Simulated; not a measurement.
# C₄H₈Si: geometry optimisation

Aim: relax C₄H₈Si at this level.

The runs use an electronic-structure code; RKS PBE-D4/def2-SVP.

**1. Starting geometry**

SMILES `[SiH3]C1=CCC1`, 13 atoms, charge 0, spin multiplicity 1.

Atoms are counted from 1 here; the program's logs count them from 0.

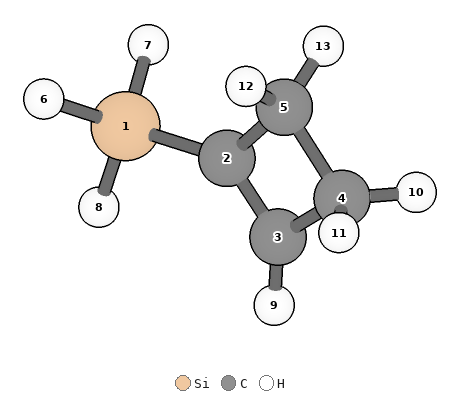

The starting geometry (silicon light orange, carbon grey, hydrogen white); atoms are numbered from 1 in the order of the file.

Geometry (Å):

```mol
C4H8Si
  3D, bonds by distance, orders not assigned

 13 13  0  0  0  0  0  0  0  0999 V2000
   -1.9402    0.9222    0.0610 Si  0  0
   -0.2891    0.0448    0.0278 C   0  0
    0.0855   -1.2489    0.2310 C   0  0
    1.5597   -1.0008    0.0023 C   0  0
    1.1519    0.4918   -0.2348 C   0  0
   -1.9467    2.0177    1.0963 H   0  0
   -2.2362    1.5615   -1.2716 H   0  0
   -3.0290   -0.0652    0.3842 H   0  0
   -0.4852   -2.1606    0.4765 H   0  0
    2.0077   -1.5143   -0.8761 H   0  0
    2.2232   -1.1773    0.8766 H   0  0
    1.5669    1.2159    0.4982 H   0  0
    1.3519    0.8786   -1.2567 H   0  0
  1  2  8  0
  1  6  8  0
  1  7  8  0
  1  8  8  0
  2  3  8  0
  2  5  8  0
  3  4  8  0
  3  9  8  0
  4  5  8  0
  4 10  8  0
  4 11  8  0
  5 12  8  0
  5 13  8  0
M  END
```

**2. Relaxation**

Contents of input.yaml:

```yaml
crystal:
  periodic: [false, false, false]
  atoms:
    - { symbol: Si, position_ang: [-1.940248, 0.922189, 0.060955] }
    - { symbol: C, position_ang: [-0.289091, 0.044767, 0.027843] }
    - { symbol: C, position_ang: [0.085455, -1.248864, 0.230966] }
    - { symbol: C, position_ang: [1.559653, -1.000802, 0.002273] }
    - { symbol: C, position_ang: [1.151879, 0.49182, -0.234813] }
    - { symbol: H, position_ang: [-1.946725, 2.017674, 1.096327] }
    - { symbol: H, position_ang: [-2.236231, 1.561541, -1.27162] }
    - { symbol: H, position_ang: [-3.028963, -0.065241, 0.384246] }
    - { symbol: H, position_ang: [-0.485153, -2.160611, 0.476467] }
    - { symbol: H, position_ang: [2.007729, -1.514314, -0.876057] }
    - { symbol: H, position_ang: [2.223215, -1.177316, 0.87663] }
    - { symbol: H, position_ang: [1.566885, 1.215902, 0.498199] }
    - { symbol: H, position_ang: [1.351894, 0.878554, -1.256717] }
basis:
  gaussian: { orbitals: def2-SVP }
hamiltonian:
  xc: pbe
  dispersion: d4
output:
  forces: true
relax:
  f_tol: 0.003
  max_steps: 120
```

Run with:

```bash
dft run input.yaml --threads 1 --pin off --max-ram 2560MiB --backend cpu --events-out ev --progress --plain --runs-dir out
```

Standard output, cut to the lines that bear on the results:

```text
Warning: RAYON_NUM_THREADS=1 ignored (pool sized by the plan → 1); use --threads N
[...]
Functional definition: PBE
[...]
1292 factors; their error is unknown
[...]
mean field -12138.82844456 eV, -446.0937173441 hartree, gradient 3.9e-5 eV, S^2 0.000000; 0 other end points of the search recorded, 0 dependent functions left out
[...]
reference -12138.82848269 eV, -446.0937187453 hartree; 23, 23 occupied and 91, 91 virtual orbitals, 1292 factors
relax step   1: F+E_penalty+E_count = -12139.10584601 eV  Δ(F+E_penalty+E_count) = +0.000e0 eV  max|allowed force component| = 2.734e-2 eV/Å  Δτ_max = 0.0000 Å  (28 SCF iters, accepted)
[...]
relax step   2: F+E_penalty+E_count = -12139.10585368 eV  Δ(F+E_penalty+E_count) = -7.674e-6 eV  max|allowed force component| = 7.646e-3 eV/Å  Δτ_max = 0.0005 Å  (31 SCF iters, accepted)
[...]
relax step   3: F+E_penalty+E_count = -12139.10585430 eV  Δ(F+E_penalty+E_count) = -6.132e-7 eV  max|allowed force component| = 3.648e-4 eV/Å  Δτ_max = 0.0001 Å  (31 SCF iters, accepted)
1292 factors; their error is unknown
mean field -12138.82846125 eV, -446.0937179574 hartree, gradient 2.6e-5 eV, S^2 0.000000; 1 other end points of the search recorded, 0 dependent functions left out
[...]
reference -12138.82849938 eV, -446.0937193587 hartree; 23, 23 occupied and 91, 91 virtual orbitals, 1292 factors
Total energy: -12139.10589243 eV, -446.1039133653 hartree
Atom 0 at    -1.940143     0.922339     0.060915 Å, force     0.000365    -0.000269    -0.000023 eV/Å
Atom 1 at    -0.289150     0.044733     0.027766 Å, force    -0.000063    -0.000100     0.000138 eV/Å
Atom 2 at     0.085697    -1.249283     0.230911 Å, force    -0.000301     0.000079    -0.000132 eV/Å
Atom 3 at     1.559884    -1.000777     0.002276 Å, force     0.000334    -0.000029    -0.000079 eV/Å
Atom 4 at     1.151751     0.491867    -0.234843 Å, force    -0.000231    -0.000103     0.000062 eV/Å
Atom 5 at    -1.946844     2.017938     1.096292 Å, force     0.000080     0.000001     0.000012 eV/Å
Atom 6 at    -2.236574     1.561960    -1.271529 Å, force    -0.000025     0.000045     0.000011 eV/Å
Atom 7 at    -3.028888    -0.064973     0.384265 Å, force    -0.000058     0.000104     0.000003 eV/Å
Atom 8 at    -0.484654    -2.161038     0.476320 Å, force    -0.000004     0.000048    -0.000030 eV/Å
Atom 9 at     2.007903    -1.514642    -0.875876 Å, force     0.000024     0.000081     0.000042 eV/Å
Atom 10 at     2.223064    -1.177498     0.876853 Å, force    -0.000080     0.000106     0.000101 eV/Å
Atom 11 at     1.566635     1.216089     0.498164 Å, force    -0.000005     0.000039    -0.000058 eV/Å
Atom 12 at     1.351617     0.878585    -1.256815 Å, force    -0.000035    -0.000001    -0.000047 eV/Å
Dipole moment:     0.193034    -0.090724    -0.006193 e Å
```

It took 15 s on 1 thread of Arm Neoverse V2, shared host; peak memory 0.14 GiB.

Energy and force along the way:

```csv
step,energy from step 1 (eV),largest force component (eV/Å)
1,0.0000,0.0273
2,0.0000,0.0076
3,0.0000,0.0004
```

Bonds that changed most:

```csv
bond,before (Å),after (Å),change (Å)
C2–C3,1.362,1.362,+0.000
C3–H9,1.103,1.103,-0.000
C4–C5,1.565,1.565,+0.000
Si1–H6,1.507,1.507,+0.000
Si1–H7,1.507,1.507,+0.000
Si1–C2,1.870,1.870,-0.000
C3–C4,1.512,1.512,+0.000
C2–C5,1.531,1.531,-0.000
```

**3. Summary of results**

| quantity | value |
| --- | --- |
| energy gained | 0.0000 eV |
| root mean square move | 0.000 Å |
| dipole moment | 1.02 D |

What this shows: Bond lengths: Si1–C2 1.870 Å, Si1–H6 1.507 Å, Si1–H7 1.507 Å, Si1–H8 1.505 Å, C2–C3 1.362 Å, C2–C5 1.531 Å, C3–C4 1.512 Å, C3–H9 1.103 Å, C4–C5 1.565 Å, C4–H10 1.112 Å, C4–H11 1.112 Å, C5–H12 1.111 Å, C5–H13 1.111 Å. Angles: C2–Si1–H6 110.9°, C2–Si1–H7 110.9°, C2–Si1–H8 109.6°, H6–Si1–H7 107.3°, H6–Si1–H8 109.0°, H7–Si1–H8 109.0°, Si1–C2–C3 133.3°, Si1–C2–C5 134.2°, C3–C2–C5 92.5°, C2–C3–C4 95.1°, C2–C3–H9 132.5°, C4–C3–H9 132.3°, C3–C4–C5 85.7°, C3–C4–H10 115.9°, C3–C4–H11 115.9°, C5–C4–H10 115.2°, C5–C4–H11 115.2°, H10–C4–H11 107.9° and more. No frequencies were computed here.
